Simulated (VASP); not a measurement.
## Au: geometry relaxation (part 1 of 3)

The run: geometry relaxation of Au (P6₃/mmc, 2 atoms in the cell). Method and program: Kohn-Sham DFT of a periodic cell, r2SCAN with rVV10, VASP PAW PBE potentials, recommended, no spin polarisation (VASP 6.6.1).

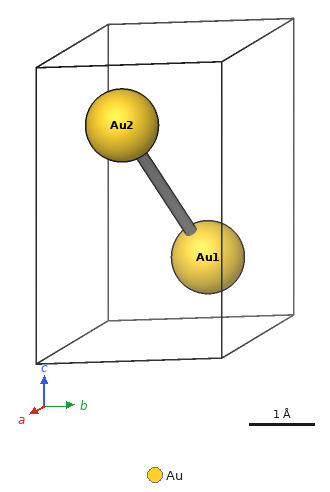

*The input geometry (ball-and-stick view of the cell of the calculation, seen slightly off an axis; atoms are numbered from 1 in the order of the input).*

Near neighbours in the crystal (not all of them lie inside the picture): Au has 12 Au at 2.89 Å.

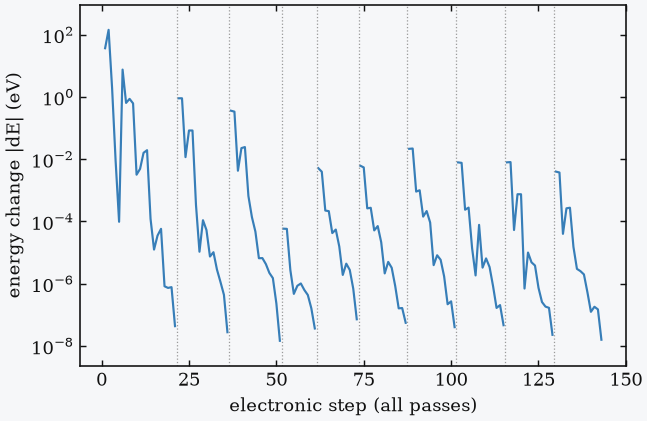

*Convergence of the self-consistent field: energy change |dE| against the electronic step. Each stretch between dotted lines is the SCF of one geometry step of a relaxation.*

The 10 ionic steps take 10 to 21 electronic steps each. The density is held fixed in the first few steps, and dE rises again when its update begins.

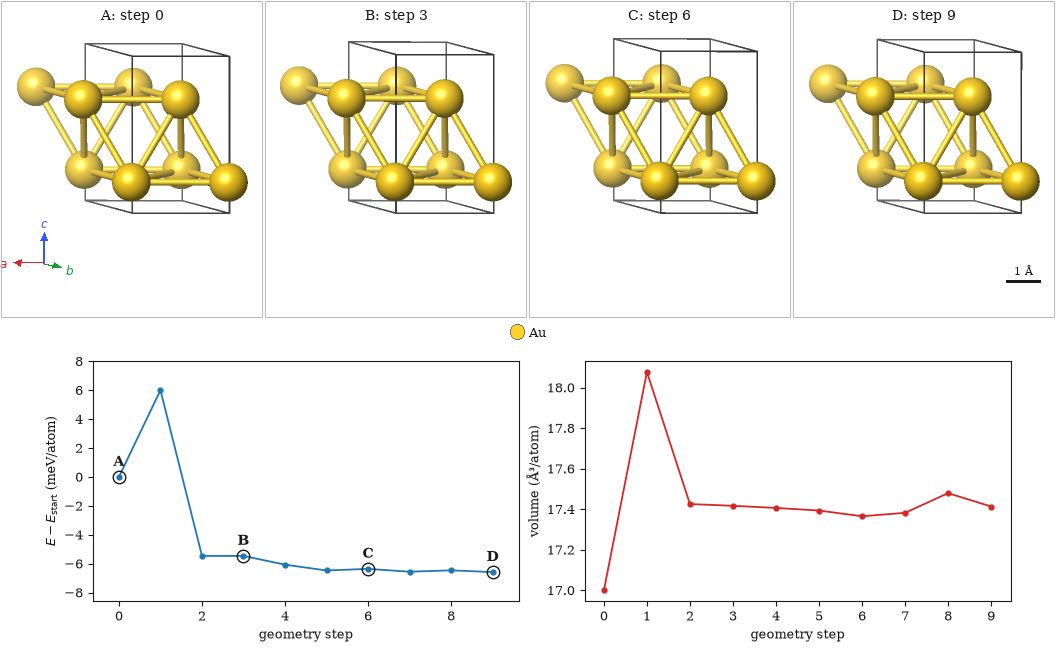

*Frames of the relaxation (ball-and-stick view of the cell of the calculation, repeated 2 × 2 × 1, seen at an oblique angle) above the curves, on which the letters mark them (steps are counted from 0).*

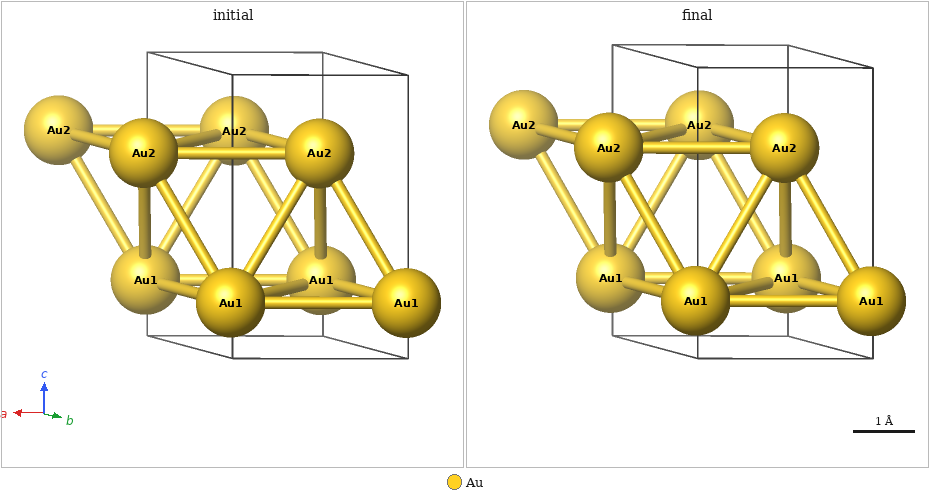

*Before (left) and after (right) the relaxation, at one scale (ball-and-stick view of the cell of the calculation, repeated 2 × 2 × 1, seen at an oblique angle).*

After 9 geometry steps the energy has fallen by 6.6 meV per atom. All forces vanish by symmetry, so only the cell relaxes. No atom moves by more than 0.005 Å relative to the cell. Cell: a = b 2.886 → 2.884 Å (−0.1 %), c 4.713 → 4.835 Å (+2.6 %). Volume +2.4 %. Distances before and after: Au1–Au2 2.886 → 2.935 Å. The space group stays P6_3/mmc (No. 194). (Atoms are counted from 1 in the order of the input.)

The input that produced these results follows, with the program's output.

INCAR:
```
PREC     = Accurate       # precision mode
ENCUT    = 600            # plane-wave cutoff, eV
EDIFF    = 1E-7           # SCF threshold, eV
ISMEAR   = 0              # smearing method
SIGMA    = 0.1            # smearing width, eV
LREAL    = F              # projectors in reciprocal space
LASPH    = T              # aspherical terms in the spheres
NELM     = 80             # most SCF steps
ALGO     = Normal         # electronic algorithm
ISIF     = 3              # what is computed and relaxed
LWAVE    = F              # write WAVECAR
LCHARG   = F              # write CHGCAR
METAGGA  = R2SCAN         # meta-GGA
LMIXTAU  = T            
LUSE_VDW = T            
IVDW_NL  = 2            
BPARAM   = 11.95        
CPARAM   = 0.0093       
IBRION   = 2              # ionic algorithm
NSW      = 90             # ionic steps
EDIFFG   = -0.005         # ionic threshold
```

KPOINTS:
```
regular mesh
0
Gamma
  18 18 10
```

POSCAR:
```
Au
1.0
    2.8861660000      0.0000000000      0.0000000000
   -1.4430830000      2.4994930800      0.0000000000
    0.0000000000      0.0000000000      4.7131090800
Au
2
Direct
    0.3333333300      0.6666666700      0.2500000000
    0.6666666700      0.3333333300      0.7500000000
```

Run as:
```bash
cat potpaw_PBE.64/Au/POTCAR > POTCAR
mpirun -np 1 vasp_std > vasp.out
```

OSZICAR:
```
N       E                     dE             d eps       ncg     rms          rms(c)
DAV:   1     0.368780129340E+02    0.36878E+02   -0.13458E+04  6660   0.165E+03
DAV:   2    -0.106785258766E+03   -0.14366E+03   -0.13816E+03  7220   0.315E+02
DAV:   3    -0.108700477674E+03   -0.19152E+01   -0.19061E+01  8235   0.387E+01
DAV:   4    -0.108709570104E+03   -0.90924E-02   -0.90919E-02  7864   0.263E+00
DAV:   5    -0.108709667524E+03   -0.97420E-04   -0.97420E-04  8501   0.291E-01    0.140E+01
DAV:   6    -0.101130311802E+03    0.75794E+01   -0.55050E+00  6905   0.252E+01    0.103E+01
DAV:   7    -0.100486309277E+03    0.64400E+00   -0.36054E-01  7556   0.640E+00    0.452E+00
DAV:   8    -0.101355886607E+03   -0.86958E+00   -0.73449E-01  6975   0.790E+00    0.216E+00
DAV:   9    -0.100733897769E+03    0.62199E+00   -0.17471E-01  6961   0.445E+00    0.375E-01
DAV:  10    -0.100730718657E+03    0.31791E-02   -0.26418E-02  7101   0.167E+00    0.450E-01
DAV:  11    -0.100735604207E+03   -0.48855E-02   -0.38357E-03  7689   0.566E-01    0.625E-01
DAV:  12    -0.100719552254E+03    0.16052E-01   -0.14852E-02  6905   0.122E+00    0.226E-01
DAV:  13    -0.100739022081E+03   -0.19470E-01   -0.13355E-02  6709   0.118E+00    0.796E-02
DAV:  14    -0.100739143368E+03   -0.12129E-03   -0.49105E-04  8095   0.206E-01    0.128E-01
DAV:  15    -0.100739130887E+03    0.12481E-04   -0.26164E-05  7374   0.496E-02    0.110E-01
DAV:  16    -0.100739095787E+03    0.35100E-04   -0.12568E-05  7878   0.357E-02    0.942E-02
DAV:  17    -0.100739037938E+03    0.57849E-04   -0.27580E-04  6884   0.172E-01    0.917E-03
DAV:  18    -0.100739038764E+03   -0.82568E-06   -0.64274E-06  8242   0.247E-02    0.750E-03
DAV:  19    -0.100739039494E+03   -0.73024E-06   -0.63704E-07  7465   0.847E-03    0.303E-03
DAV:  20    -0.100739040267E+03   -0.77347E-06   -0.36449E-07  6966   0.615E-03    0.138E-03
DAV:  21    -0.100739040224E+03    0.43078E-07   -0.35279E-08  3603   0.185E-03
   1 F= -.10073904E+03 E0= -.10073735E+03  d E =-.100739E+03
       N       E                     dE             d eps       ncg     rms          rms(c)
DAV:   1    -0.101646022918E+03   -0.90698E+00   -0.17212E+01  6751   0.435E+01    0.618E+00
DAV:   2    -0.100738372668E+03    0.90765E+00   -0.20684E+00  6856   0.144E+01    0.264E+00
DAV:   3    -0.100726707039E+03    0.11666E-01   -0.95245E-02  7143   0.308E+00    0.231E+00
DAV:   4    -0.100642929228E+03    0.83778E-01   -0.86365E-02  7346   0.311E+00    0.674E-01
DAV:   5    -0.100726543905E+03   -0.83615E-01   -0.42645E-02  6891   0.233E+00    0.115E-01
DAV:   6    -0.100726883835E+03   -0.33993E-03   -0.94757E-04  7080   0.308E-01    0.406E-02
DAV:   7    -0.100726873209E+03    0.10625E-04   -0.39405E-04  7318   0.239E-01    0.195E-02
DAV:   8    -0.100726982705E+03   -0.10950E-03   -0.27183E-04  7052   0.192E-01    0.762E-03
DAV:   9    -0.100727035505E+03   -0.52800E-04   -0.11593E-05  7136   0.406E-02    0.237E-03
DAV:  10    -0.100727028047E+03    0.74579E-05   -0.11218E-06  7458   0.134E-02    0.101E-03
DAV:  11    -0.100727038296E+03   -0.10249E-04   -0.34437E-07  6746   0.810E-03    0.281E-04
DAV:  12    -0.100727035449E+03    0.28466E-05   -0.74031E-09  3561   0.136E-03    0.197E-04
DAV:  13    -0.100727036591E+03   -0.11418E-05   -0.23101E-09  3484   0.637E-04    0.995E-05
DAV:  14    -0.100727036154E+03    0.43700E-06   -0.16471E-09  3435   0.441E-04    0.172E-05
DAV:  15    -0.100727036181E+03   -0.27516E-07   -0.64033E-11  3456   0.787E-05
   2 F= -.10072704E+03 E0= -.10072518E+03  d E =0.120040E-01
       N       E                     dE             d eps       ncg     rms          rms(c)
DAV:   1    -0.101089085546E+03   -0.36205E+00   -0.60955E+00  6723   0.257E+01    0.352E+00
DAV:   2    -0.100751534165E+03    0.33755E+00   -0.80598E-01  6807   0.891E+00    0.113E+00
DAV:   3    -0.100747271409E+03    0.42628E-02   -0.29583E-02  7206   0.168E+00    0.103E+00
DAV:   4    -0.100724554958E+03    0.22716E-01   -0.37054E-02  7353   0.192E+00    0.460E-01
DAV:   5    -0.100749124905E+03   -0.24570E-01   -0.24534E-02  6898   0.160E+00    0.541E-02
DAV:   6    -0.100749782177E+03   -0.65727E-03   -0.85171E-04  6954   0.335E-01    0.222E-02
DAV:   7    -0.100749920518E+03   -0.13834E-03   -0.17268E-04  7024   0.155E-01    0.186E-02
DAV:   8    -0.100749967604E+03   -0.47086E-04   -0.48526E-05  7290   0.720E-02    0.520E-03
DAV:   9    -0.100749961034E+03    0.65708E-05   -0.42195E-06  7192   0.254E-02    0.201E-03
DAV:  10    -0.100749967659E+03   -0.66256E-05   -0.38717E-07  7360   0.717E-03    0.502E-04
DAV:  11    -0.100749963404E+03    0.42554E-05   -0.50594E-08  3736   0.336E-03    0.460E-04
DAV:  12    -0.100749965616E+03   -0.22128E-05   -0.16664E-08  3442   0.172E-03    0.251E-04
DAV:  13    -0.100749964107E+03    0.15094E-05   -0.58394E-09  3393   0.879E-04    0.498E-05
DAV:  14    -0.100749964338E+03   -0.23123E-06   -0.50054E-10  3386   0.229E-04    0.199E-05
DAV:  15    -0.100749964324E+03    0.14611E-07   -0.59887E-11  3393   0.762E-05
   3 F= -.10074996E+03 E0= -.10074816E+03  d E =-.109241E-01
       N       E                     dE             d eps       ncg     rms          rms(c)
DAV:   1    -0.100750022841E+03   -0.58503E-04   -0.10932E-03  6737   0.346E-01    0.468E-02
DAV:   2    -0.100749965110E+03    0.57731E-04   -0.13827E-04  6863   0.118E-01    0.175E-02
DAV:   3    -0.100749962374E+03    0.27359E-05   -0.56472E-06  7122   0.235E-02    0.155E-02
DAV:   4    -0.100749962844E+03   -0.46966E-06   -0.84855E-06  7367   0.296E-02    0.895E-03
DAV:   5    -0.100749963696E+03   -0.85251E-06   -0.52572E-06  6961   0.240E-02    0.411E-04
DAV:   6    -0.100749964711E+03   -0.10149E-05   -0.78171E-08  4751   0.300E-03    0.181E-04
DAV:   7    -0.100749964084E+03    0.62750E-06   -0.19041E-08  3407   0.160E-03    0.160E-04
DAV:   8    -0.100749964516E+03   -0.43266E-06   -0.82754E-09  3358   0.962E-04    0.573E-05
DAV:   9    -0.100749964354E+03    0.16232E-06   -0.72300E-10  3365   0.270E-04    0.264E-05
DAV:  10    -0.100749964390E+03   -0.36274E-07   -0.55072E-11  3337   0.744E-05
   4 F= -.10074996E+03 E0= -.10074816E+03  d E =-.109242E-01
       N       E                     dE             d eps       ncg     rms          rms(c)
DAV:   1    -0.100755110916E+03   -0.51466E-02   -0.25996E-01  7360   0.428E+00    0.324E-01
DAV:   2    -0.100751158926E+03    0.39520E-02   -0.27481E-03  7115   0.492E-01    0.164E-01
DAV:   3    -0.100750935167E+03    0.22376E-03   -0.23694E-03  7122   0.422E-01    0.399E-02
DAV:   4    -0.100751149016E+03   -0.21385E-03   -0.23165E-04  7171   0.162E-01    0.296E-02
DAV:   5    -0.100751106741E+03    0.42275E-04   -0.77786E-05  7150   0.106E-01    0.131E-02
DAV:   6    -0.100751161519E+03   -0.54777E-04   -0.13807E-04  7052   0.134E-01    0.533E-03
DAV:   7    -0.100751177140E+03   -0.15621E-04   -0.28009E-05  7010   0.580E-02    0.167E-03
DAV:   8    -0.100751179048E+03   -0.19078E-05   -0.10796E-07  6052   0.327E-03    0.135E-03
DAV:   9    -0.100751174655E+03    0.43929E-05   -0.53657E-07  7227   0.876E-03    0.244E-04
DAV:  10    -0.100751177417E+03   -0.27625E-05   -0.73009E-08  4009   0.350E-03    0.284E-04
DAV:  11    -0.100751176729E+03    0.68820E-06   -0.41388E-09  3428   0.594E-04    0.115E-04
DAV:  12    -0.100751176801E+03   -0.71706E-07   -0.10626E-09  3400   0.355E-04
   5 F= -.10075118E+03 E0= -.10074926E+03  d E =-.121241E-02
       N       E                     dE             d eps       ncg     rms          rms(c)
DAV:   1    -0.100757365968E+03   -0.61892E-02   -0.35607E-01  7374   0.501E+00    0.380E-01
DAV:   2    -0.100751925973E+03    0.54400E-02   -0.38268E-03  7087   0.578E-01    0.191E-01
DAV:   3    -0.100751662663E+03    0.26331E-03   -0.32027E-03  7129   0.488E-01    0.471E-02
DAV:   4    -0.100751937052E+03   -0.27439E-03   -0.30941E-04  7220   0.187E-01    0.344E-02
DAV:   5    -0.100751885548E+03    0.51504E-04   -0.10492E-04  7129   0.123E-01    0.151E-02
DAV:   6    -0.100751956411E+03   -0.70863E-04   -0.17922E-04  7045   0.153E-01    0.616E-03
DAV:   7    -0.100751977803E+03   -0.21392E-04   -0.33436E-05  6989   0.631E-02    0.201E-03
DAV:   8    -0.100751979937E+03   -0.21340E-05   -0.14205E-07  6566   0.375E-03    0.158E-03
DAV:   9    -0.100751974933E+03    0.50041E-05   -0.78482E-07  7178   0.106E-02    0.275E-04
DAV:  10    -0.100751978176E+03   -0.32427E-05   -0.11978E-07  5045   0.444E-03    0.356E-04
DAV:  11    -0.100751977331E+03    0.84499E-06   -0.61396E-09  3407   0.761E-04    0.143E-04
DAV:  12    -0.100751977492E+03   -0.16088E-06   -0.17745E-09  3386   0.454E-04    0.341E-05
DAV:  13    -0.100751977327E+03    0.16452E-06   -0.22622E-10  3372   0.156E-04    0.142E-05
DAV:  14    -0.100751977382E+03   -0.55276E-07   -0.20554E-11  3372   0.405E-05
   6 F= -.10075198E+03 E0= -.10074993E+03  d E =-.201299E-02
       N       E                     dE             d eps       ncg     rms          rms(c)
DAV:   1    -0.100773532631E+03   -0.21555E-01   -0.14249E+00  7346   0.100E+01    0.762E-01
DAV:   2    -0.100751499488E+03    0.22033E-01   -0.15857E-02  7094   0.116E+00    0.379E-01
DAV:   3    -0.100750588217E+03    0.91127E-03   -0.12754E-02  7038   0.968E-01    0.937E-02
DAV:   4    -0.100751592429E+03   -0.10042E-02   -0.11754E-03  7227   0.365E-01    0.686E-02
DAV:   5    -0.100751449633E+03    0.14280E-03   -0.37818E-04  7136   0.235E-01    0.302E-02
DAV:   6    -0.100751665022E+03   -0.21539E-03   -0.63757E-04  7045   0.285E-01    0.123E-02
DAV:   7    -0.100751757427E+03   -0.92406E-04   -0.10238E-04  6989   0.109E-01    0.420E-03
DAV:   8    -0.100751761362E+03   -0.39347E-05   -0.54137E-07  7913   0.735E-03    0.308E-03
DAV:   9    -0.100751753189E+03    0.81733E-05   -0.29810E-06  7255   0.210E-02    0.617E-04
DAV:  10    -0.100751759041E+03   -0.58520E-05   -0.48738E-07  6982   0.877E-03    0.746E-04
DAV:  11    -0.100751757330E+03    0.17105E-05   -0.28840E-08  3456   0.206E-03    0.323E-04
DAV:  12    -0.100751757549E+03   -0.21815E-06   -0.84962E-09  3435   0.107E-03    0.450E-05
DAV:  13    -0.100751757278E+03    0.27042E-06   -0.87877E-10  3407   0.321E-04    0.181E-05
DAV:  14    -0.100751757318E+03   -0.40076E-07   -0.35452E-11  3393   0.548E-05
   7 F= -.10075176E+03 E0= -.10074958E+03  d E =-.179293E-02
       N       E                     dE             d eps       ncg     rms          rms(c)
DAV:   1    -0.100759648359E+03   -0.78911E-02   -0.49640E-01  7367   0.592E+00    0.447E-01
DAV:   2    -0.100752014705E+03    0.76337E-02   -0.52769E-03  7122   0.686E-01    0.224E-01
DAV:   3    -0.100751776548E+03    0.23816E-03   -0.44353E-03  7066   0.573E-01    0.591E-02
DAV:   4    -0.100752054348E+03   -0.27780E-03   -0.43041E-04  7241   0.222E-01    0.408E-02
DAV:   5    -0.100752068279E+03   -0.13931E-04   -0.15043E-04  7164   0.148E-01    0.179E-02
DAV:   6    -0.100752070120E+03   -0.18402E-05   -0.24876E-04  7080   0.181E-01    0.723E-03
DAV:   7    -0.100752147689E+03   -0.77570E-04   -0.48525E-05  6975   0.768E-02    0.236E-03
DAV:   8    -0.100752144418E+03    0.32715E-05   -0.28195E-07  7108   0.537E-03    0.190E-03
DAV:   9    -0.100752150900E+03   -0.64824E-05   -0.11801E-06  7220   0.132E-02    0.342E-04
DAV:  10    -0.100752147475E+03    0.34252E-05   -0.20839E-07  5788   0.580E-03    0.406E-04
DAV:  11    -0.100752148307E+03   -0.83193E-06   -0.72488E-09  3393   0.855E-04    0.171E-04
```

Time and hardware: the VASP run behind this (2 atoms in its input) took 26 min on one MPI rank of Intel Xeon 6975P-C (Granite Rapids). The host was shared, so the time is rough.
